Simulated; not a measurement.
# Cd/SiC/Cd: the effect of an inserted layer, part 3 of 6

What does a monolayer at the interface do to tunnelling in Cd/SiC/Cd? Both electrodes are Cd hcp(0001); the barrier is SiC wurtzite(0001) (whole bilayers). In the first transport cell, after relaxation, the nearest pair of electrode and barrier is Cd–C at 2.26 Å, along the normal, at the lower face and Cd–Si at 3.14 Å, at a slant, at the upper one. Added layers are forced onto the same net, whatever their own spacing. All share a net of side 3.03 Å, which strains the lower electrode by +0.0 % and the barrier by -1.9 %, against typed lattice constants near PBE's. The first steps treat the bulk electrodes alone.

PBE DFT, plane waves, PAW files (the session's first sound run).

So far. Step 3 (Relaxation, 16 atoms): The largest force component on a free atom ends at 0.016 eV/Å. At one or more of this run's solves the program warned of density in the dipole ramp over its bound, where dipole, forces and levels can be off.

**4. The open system: T(E), inserted clean, atomic planes in the barrier 8**

This step: PBE DFT, plane waves, PAW files; ballistic transmission by layer matching between semi-infinite leads.

System of this step: Cd/SiC/Cd. The cell holds 30 atoms: 22 Cd, 4 C and 4 Si. Cell: a = 3.030 Å, b = 3.030 Å, c = 85.316 Å, α = 90.0°, β = 90.0°, γ = 120.0°. Regions: left electrode, 11 atoms (11 Cd); barrier, 8 atoms (4 C and 4 Si); right electrode, 11 atoms (11 Cd). Vacuum lies along c.

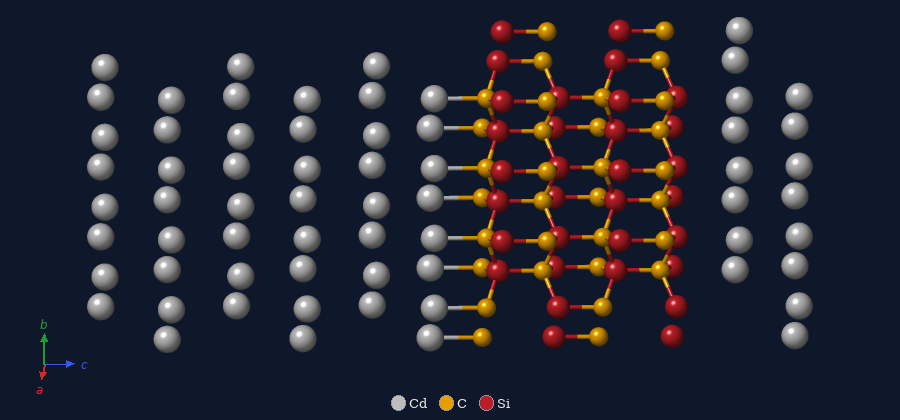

The cell of this step (cadmium light grey, carbon orange, silicon red). Drawn is a stretch of 30 Å of the 71 Å that the atoms span along c, seen along the normal of the bc plane, with neighbouring cells across it. Bonds to atoms that aren't drawn are left out.

The relaxed core is set between ideal electrode layers (this cell holds 8 atomic planes between the electrodes; where that differs from the relaxed slab, whole periods were copied in or cut out without a new relaxation), which the solver continues as semi-infinite leads. A wide energy window on a coarse mesh (12×12) shows where the Fermi level lies against the barrier's bands; the projected density of states shows how far the metals' states reach in.

input.yaml reads:

```yaml
crystal:
  lattice:
    - [3.03, 0.0, 0.0]
    - [-1.515, 2.6240569735, 0.0]
    - [0.0, 0.0, 85.316337482]
  atoms:
    - { symbol: Cd, position: [0.33333333, 0.66666667, 0.0820475914] }
    - { symbol: Cd, position: [0.0, 0.0, 0.1165220009] }
    - { symbol: Cd, position: [0.33333333, 0.66666667, 0.1509964103] }
    - { symbol: Cd, position: [0.0, 0.0, 0.1854708197] }
    - { symbol: Cd, position: [0.33333333, 0.66666667, 0.2199452292] }
    - { symbol: Cd, position: [0.0, 0.0, 0.2544196386] }
    - { symbol: Cd, position: [0.33333333, 0.66666667, 0.288894048] }
    - { symbol: Cd, position: [0.0, 0.0, 0.3233684575] }
    - { symbol: Cd, position: [0.33333333, 0.66666667, 0.3578428669] }
    - { symbol: Cd, position: [0.0, 0.0, 0.3923172764] }
    - { symbol: Cd, position: [0.33333333, 0.66666667, 0.4224157138] }
    - { symbol: C, position: [0.33333333, 0.66666667, 0.4489338896] }
    - { symbol: Si, position: [0.66666667, 0.33333333, 0.4554188145] }
    - { symbol: C, position: [0.66666667, 0.33333333, 0.4782461763] }
    - { symbol: Si, position: [0.33333333, 0.66666667, 0.4853271222] }
    - { symbol: C, position: [0.33333333, 0.66666667, 0.5080186074] }
    - { symbol: Si, position: [0.66666667, 0.33333333, 0.5151764168] }
    - { symbol: C, position: [0.66666667, 0.33333333, 0.537964285] }
    - { symbol: Si, position: [0.33333333, 0.66666667, 0.5454020436] }
    - { symbol: Cd, position: [0.66666667, 0.33333333, 0.5759098965] }
    - { symbol: Cd, position: [0.33333333, 0.66666667, 0.6076827236] }
    - { symbol: Cd, position: [0.66666667, 0.33333333, 0.6421571331] }
    - { symbol: Cd, position: [0.33333333, 0.66666667, 0.6766315425] }
    - { symbol: Cd, position: [0.66666667, 0.33333333, 0.711105952] }
    - { symbol: Cd, position: [0.33333333, 0.66666667, 0.7455803614] }
    - { symbol: Cd, position: [0.66666667, 0.33333333, 0.7800547708] }
    - { symbol: Cd, position: [0.33333333, 0.66666667, 0.8145291803] }
    - { symbol: Cd, position: [0.66666667, 0.33333333, 0.8490035897] }
    - { symbol: Cd, position: [0.33333333, 0.66666667, 0.8834779991] }
    - { symbol: Cd, position: [0.66666667, 0.33333333, 0.9179524086] }
kpoints:
  mp_grid: { grid: [12, 12, 1] }
scf:
  occupations: { method: fermi_dirac, width: 0.1 }
  max_iter: 150
hamiltonian:
  xc: pbe
output:
  transmission:
    kmesh: [12, 12]
    e_range: [-2.5, 2.5]
    de: 0.1
    leads: [[4, 6], [24, 26]]
  dos: { projected: true, e_range: [-6, 5], de: 0.05 }
  write_potential: true
  write_density: true
  volumetric_format: npy
```

Run with:

```sh
$ dft run input.yaml --threads 4 --pin off --max-ram 10240MiB --backend cpu --events-out ev --progress --plain --runs-dir out
```

Numbers of over 12 decimals in the logs are rounded to 6 here.

The program printed:

```text
[...]
Crystal: 30 atoms, lattice volume = 678.341 Å³
Basis set: ecut = 420 eV, 13077 PW (Γ)
Bands: 284, of which v1, the nominal top of the filled ones, is band 236 counted from 1 (235 counted from 0)
Symmetry: 6 space group operations
[...]
k-points: 19 of 144 (time reversal used)
[...]
SCF iter   1: F=—  HF=-185144.381641 eV  |F-HF|=—  |Δ(HF+E_count)|=         —  Δρ=2.34e-3  dr2=3.42e0  ethr=1.77e-3  ⟨swp⟩=5.5  Hψ=20420  notcnv=0  defer=261
[...]
SCF iter   9: F=-185144.297286 eV  HF=-185144.297286 eV  |F-HF|=2.62e-8  |Δ(HF+E_count)|=  6.69e-10  Δρ=7.52e-7  dr2=3.17e-8  ethr=2.12e-11  ⟨swp⟩=2.7  Hψ=10855  notcnv=0
SCF 1 converged in 9 iterations: F = -185144.297286 eV  dr2 = 3.17e-8
[...]
transmission: 142 of 1406 steps passed
transmission: 282 of 1406 steps passed
[...]
transmission: 1406 of 1406 steps passed
WARN: The output density's exchange-correlation potential varies sharply where the density is thin. Do not read a vacuum level from v_tot or v_xc, or from such a field of the output density. On a cell that repeats whose density bears no net charge and no dipole along the vacuum's axis use v_es (v_loc + v_h of the components); under efield.dipole_correction with no amplitude use v_es + v_field, which holds any externa [...]
SCF converged after 9 iterations
Free energy (F): -185144.297286 eV
[...]
Internal energy: -185144.059056 eV  (E = F + TS)
E sigma→0 (E₀):  -185144.178171 eV
Entropy (-TS):   -0.238230 eV (-7.941 meV/atom)
Fermi energy:    10.914004 eV
[...]
--- Band table (eV; the first three rows and the last of 19) ---
  k-point 0: bands = [... 232 lower, 9.3215, 9.3813, 9.3813, 9.8601, 9.8601, 9.9202, 10.0838, 10.4884, ... 44 higher]
  k-point 1: bands = [... 232 lower, 9.1231, 9.2143, 9.3622, 9.4773, 9.7130, 9.9911, 10.1032, 10.2597, ... 44 higher]
  k-point 2: bands = [... 232 lower, 8.8145, 9.1660, 9.3474, 9.3659, 9.7442, 9.9276, 10.0623, 10.5967, ... 44 higher]
  k-point 18: bands = [... 232 lower, 11.4794, 11.5280, 11.5686, 11.6594, 11.7190, 11.7242, 11.7635, 11.8036, ... 44 higher]
--- Transmission ---
  basis      : 73 plane waves across, 74 finite elements along
  points     : 19, standing for a mesh of 12 x 12
  energies   : 51 from -2.500000 to 2.500000 eV about the Fermi level, 0.100000 eV apart; the leads are filled to 0.000000 eV, and channels, transmission and decay are at 0.000000 eV
  crystal 0  : Cd2, at the sites [4, 6], period 5.8825 Å, over 29.41 Å; its Hamiltonian steps by up to 59.1 meV: too much for a lead, lay more layers or, if its atoms are ordered, name the step of that order
    offset         : up to 0.0000 Å between an atom of the period and one for which it stands
    channels       : 6.319444e-1 a spin
    conductance    : none, the energies end too early or step too widely for 300 K: set another output.transmission.e_range or a lower de, or, where they end at an eighth of basis.ecutwfc, a higher one
    slowest decay  : 0.0684 /Å at (0.3333, 0.3333)
[...]
channels       : 6.319444e-1 a spin
[...]
slowest decay  : 0.0767 /Å at (0.4167, 0.0000)
  junction   : crystal 0 to crystal 1, 20.24 to 62.14 Å
    transmission   : 8.534592e-3 a spin
[...]
```

Wall time 6.4 min (4 threads of Intel Xeon at 2.50GHz (Skylake/Cascade Lake), shared host); peak memory 5.9 GiB.

Numbers from this step:

```yaml
free_energy: -185144.2973 eV
fermi_energy: 10.91 eV
level_to_which_the_leads_are_filled: 0 eV from the Fermi level
transmission_at_the_fermi_level_a_spin_zone_mean: 0.008535
channels_of_the_lower_lead: 0.6319
channels_of_the_upper_lead: 0.6319
potential_step_in_the_lower_lead: 59.1 meV
potential_step_in_the_upper_lead: 37.6 meV
```

One spin. Table of transmission, zone mean by energy, zero at the Fermi level:

```csv
energy (eV),"transmission, zone mean"
-2.500,0.212
-2.000,0.173
-1.700,0.184
-1.500,0.104
-1.200,0.178
-1.000,0.104
-0.500,0.0227
0.000,0.00853
0.500,0.00725
1.000,0.00805
1.500,0.0113
2.000,0.0143
2.500,0.0531
```

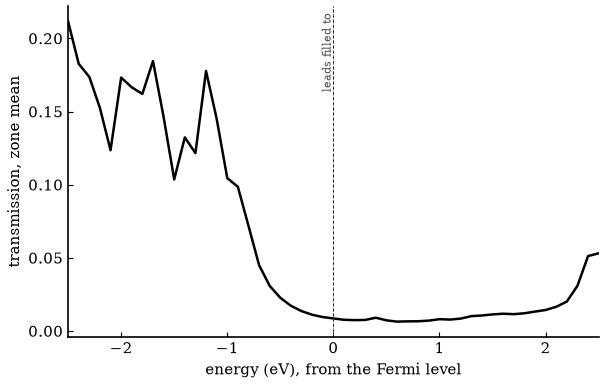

Transmission, zone mean against energy.

One spin. Open channels, zone mean against energy, zero at the Fermi level:

```csv
energy (eV),lower lead,upper lead
-2.5000,0.674,0.674
-2.3000,0.632,0.632
-2.0000,0.694,0.694
-1.8000,0.611,0.694
-1.5000,0.715,0.715
-1.3000,0.799,0.715
-1.0000,0.799,0.799
-0.8000,0.757,0.757
-0.5000,0.507,0.507
-0.3000,0.549,0.549
0.0000,0.632,0.632
0.2000,0.826,0.826
0.5000,0.924,1.01
0.7000,0.799,0.799
1.0000,1.13,1.13
1.2000,1.02,1.02
1.5000,1.13,1.13
1.7000,1.11,1.11
2.0000,1.24,1.24
2.2000,1.11,1.15
2.5000,1.36,1.36
```

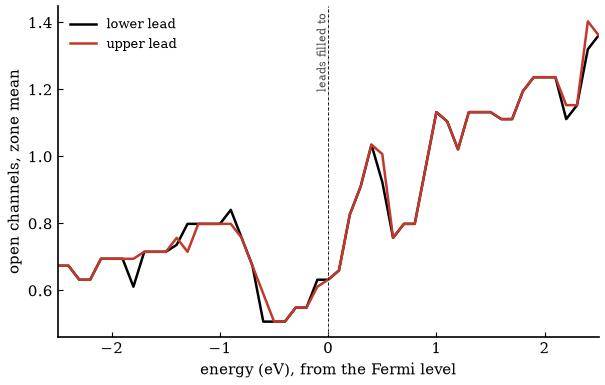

Open channels, zone mean, plotted against energy.

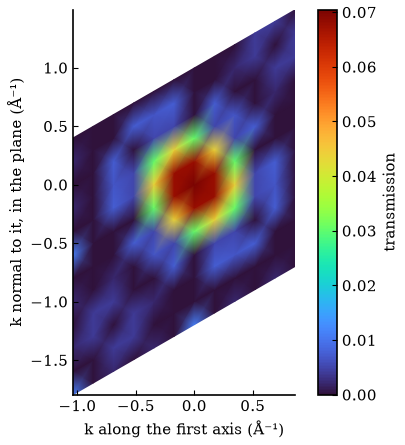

Transmission over k1 and k2. At 0.0000 eV from the Fermi level.

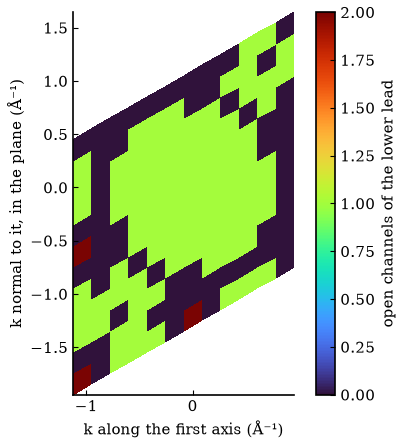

Open channels of the lower lead over k1 and k2. At 0.0000 eV from the Fermi level.

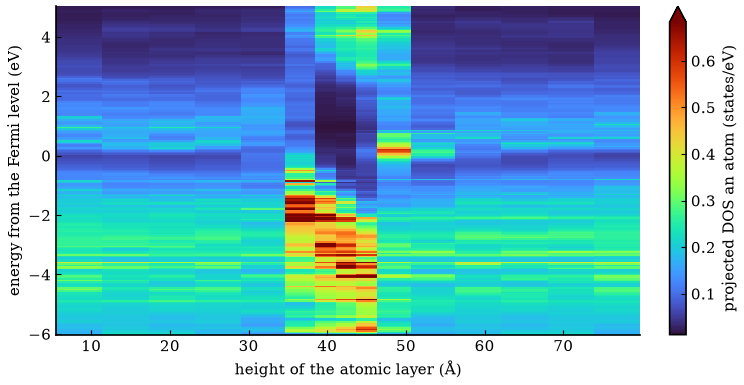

Projected DOS an atom over height of the atomic layer and energy from the Fermi level. Layers: Cd Cd Cd Cd Cd Cd Cd Cd Cd Cd Cd C Si C Si C Si C Si Cd Cd Cd Cd Cd Cd Cd Cd Cd Cd Cd; projections on atoms miss part of the total, and the computed bands can run out at the top of the range; a column is the mean of 2 neighbouring layers, the last of those left over.

At the Fermi level the transmission is 0.0085, as a zone mean for one spin on this coarse mesh. At the Fermi level the layers of this cell's barrier hold from 0.018 to 0.47 states an eV and atom. In the worse lead the potential repeats within 59 meV, which the program flags as too much for a lead, so G carries that doubt.

**5. Conductance, inserted clean, atomic planes in the barrier 8**

The conductance needs T(E) within ten thermal energies of the Fermi level, on steps under 1.5 kT, and a finer mesh (30×30), since the current can rest on few wavevectors.

input.yaml, as its differences from that of step 4:

```diff
@@ -45,9 +45,5 @@
   transmission:
-    kmesh: [12, 12]
-    e_range: [-2.5, 2.5]
-    de: 0.1
+    kmesh: [30, 30]
+    e_range: [-0.26, 0.27]
+    de: 0.0375
     leads: [[4, 6], [24, 26]]
-  dos: { projected: true, e_range: [-6, 5], de: 0.05 }
-  write_potential: true
-  write_density: true
-  volumetric_format: npy
```

The program printed:

```text
[...]
Crystal: 30 atoms, lattice volume = 678.341 Å³
Basis set: ecut = 420 eV, 13077 PW (Γ)
Bands: 284, of which v1, the nominal top of the filled ones, is band 236 counted from 1 (235 counted from 0)
Symmetry: 6 space group operations
[...]
k-points: 19 of 144 (time reversal used)
[...]
SCF iter   1: F=—  HF=-185144.381641 eV  |F-HF|=—  |Δ(HF+E_count)|=         —  Δρ=2.34e-3  dr2=3.42e0  ethr=1.77e-3  ⟨swp⟩=5.5  Hψ=20420  notcnv=0  defer=261
[...]
SCF iter   9: F=-185144.297286 eV  HF=-185144.297286 eV  |F-HF|=2.62e-8  |Δ(HF+E_count)|=  6.69e-10  Δρ=7.52e-7  dr2=3.17e-8  ethr=2.12e-11  ⟨swp⟩=2.7  Hψ=10855  notcnv=0
SCF 1 converged in 9 iterations: F = -185144.297286 eV  dr2 = 3.17e-8
[...]
transmission: 628 of 6188 steps passed
transmission: 1240 of 6188 steps passed
[...]
transmission: 6188 of 6188 steps passed
SCF converged after 9 iterations
Free energy (F): -185144.297286 eV
[...]
Internal energy: -185144.059056 eV  (E = F + TS)
E sigma→0 (E₀):  -185144.178171 eV
Entropy (-TS):   -0.238230 eV (-7.941 meV/atom)
Fermi energy:    10.914004 eV
[...]
--- Band table (eV; the first three rows and the last of 19) ---
  k-point 0: bands = [... 232 lower, 9.3215, 9.3813, 9.3813, 9.8601, 9.8601, 9.9202, 10.0838, 10.4884, ... 44 higher]
  k-point 1: bands = [... 232 lower, 9.1231, 9.2143, 9.3622, 9.4773, 9.7130, 9.9911, 10.1032, 10.2597, ... 44 higher]
  k-point 2: bands = [... 232 lower, 8.8145, 9.1660, 9.3474, 9.3659, 9.7442, 9.9276, 10.0623, 10.5967, ... 44 higher]
  k-point 18: bands = [... 232 lower, 11.4794, 11.5280, 11.5686, 11.6594, 11.7190, 11.7242, 11.7635, 11.8036, ... 44 higher]
--- Transmission ---
  basis      : 73 plane waves across, 68 finite elements along
  points     : 91, standing for a mesh of 30 x 30
  filling    : by the input's occupations and mesh, since the crystals that have channels conduct as metals do. If one of these is a semiconductor, that mesh has misplaced its level
[...]
filled         : 108.1 meV over the level at which it is neutral
    channels       : 6.211111e-1 a spin
    conductance    : 6.0720e14 S/m² at 300 K; may be off by some 0.0 % by where its bands' edges are placed, 7.9 % from the k-mesh, 1.1 % from the distance to neutral
    slowest decay  : 0.0333 /Å at (0.3000, 0.1667)
[...]
filled         : 89.8 meV over the level at which it is neutral
    channels       : 6.077778e-1 a spin
[...]
slowest decay  : 0.0120 /Å at (0.4667, 0.0000)
  junction   : crystal 0 to crystal 1, 20.24 to 62.14 Å
    transmission   : 8.380518e-3 a spin
    conductance    : 8.2361e12 S/m² at 300 K (8.1940e12 on every other point, 8.2493e12 on every other energy)
    error estimate : 0.2 % from the energy spacing and 0.1 % from band edges of the leads and from resonances (wavevectors taken as independent; lower de), 4.4 % from the k-mesh, 20.5 % from the steps of its leads' Hamiltonians or their offsets (lay more layers), 16.9 % from the distance to neutral
    resistance     : 1.1976e-1 Ω µm² beyond half of each lead's own
```

Wall time 6.4 min (4 threads); peak memory 4.9 GiB.

This step gave:

- transmission at the Fermi level (a spin, zone mean): 0.008381
- channels of the lower lead: 0.6211
- channels of the upper lead: 0.6078
- ballistic conductance of the lower lead: 6.07e14 S/m²
- ballistic conductance of the upper lead: 6.04e14 S/m²
- junction conductance: 8.24e12 S/m²
- error estimates by source, in the log's order: 0.2, 0.1, 4.4, 20.5, 16.9 %
- resistance-area product beyond the leads: 0.1198 Ω um²

One spin. Table of transmission, zone mean by energy, zero at the Fermi level:

```csv
energy (eV),"transmission, zone mean"
-0.260,0.0132
-0.223,0.0122
-0.185,0.0113
-0.147,0.0105
-0.110,0.00976
-0.072,0.00915
-0.035,0.00876
0.003,0.00838
0.040,0.00802
0.077,0.00781
0.115,0.00754
0.152,0.00734
0.190,0.00746
0.228,0.00747
0.265,0.00753
```

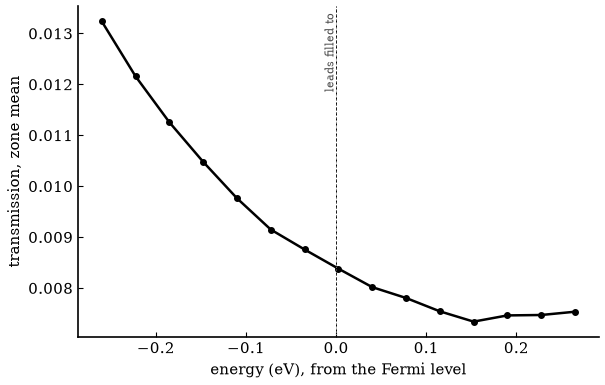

Transmission, zone mean against energy.

One spin. Table of open channels, zone mean by energy, zero at the Fermi level:

```csv
energy (eV),lower lead,upper lead
-0.260,0.628,0.641
-0.223,0.628,0.628
-0.185,0.628,0.628
-0.147,0.621,0.628
-0.110,0.621,0.621
-0.072,0.594,0.594
-0.035,0.608,0.621
0.003,0.621,0.608
0.040,0.639,0.626
0.077,0.626,0.639
0.115,0.626,0.626
0.152,0.679,0.639
0.190,0.692,0.692
0.228,0.732,0.732
0.265,0.799,0.732
```

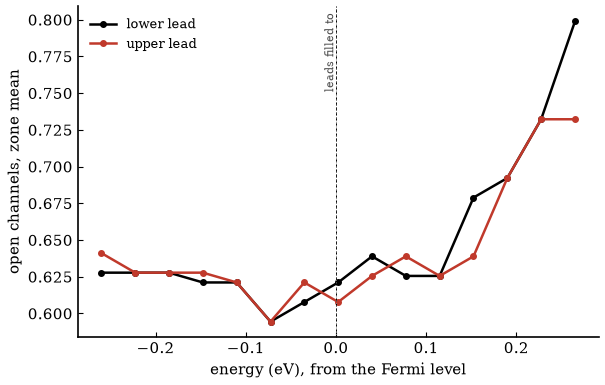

Open channels, zone mean against energy.

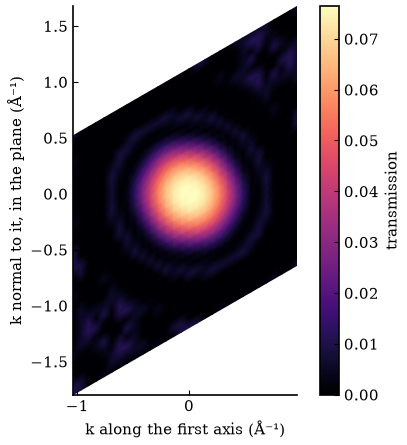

Transmission over k1 and k2. At 0.0025 eV from the Fermi level.

G = 8.2e12 S/m² (1/G = 0.121 Ω µm²). The largest error estimate is 20 %, from the leads' potential steps. In the worse lead the potential repeats within 59 meV, which the program flags as too much for a lead, so G carries that doubt. By hand, Landauer's formula with T at one energy: G = (e²/h) ΣT / A = 3.874e-5 S × 0.0168 / 7.951 Å² = 8.2e12 S/m², with T summed over both spins. The printed value averages T over the Fermi window and is 1.0 times this.

(Part 3 of 6 ends here.)

[Logs are printed without paths, hosts, clocks, repeated set-up lines and the standing remarks that a program may print on its own settings, such as how far it seeks lower states.]

[Hosts, paths, dates, database ids (printed as entryN), source tags and the programs' standing remarks are cut or masked in the printed files.]
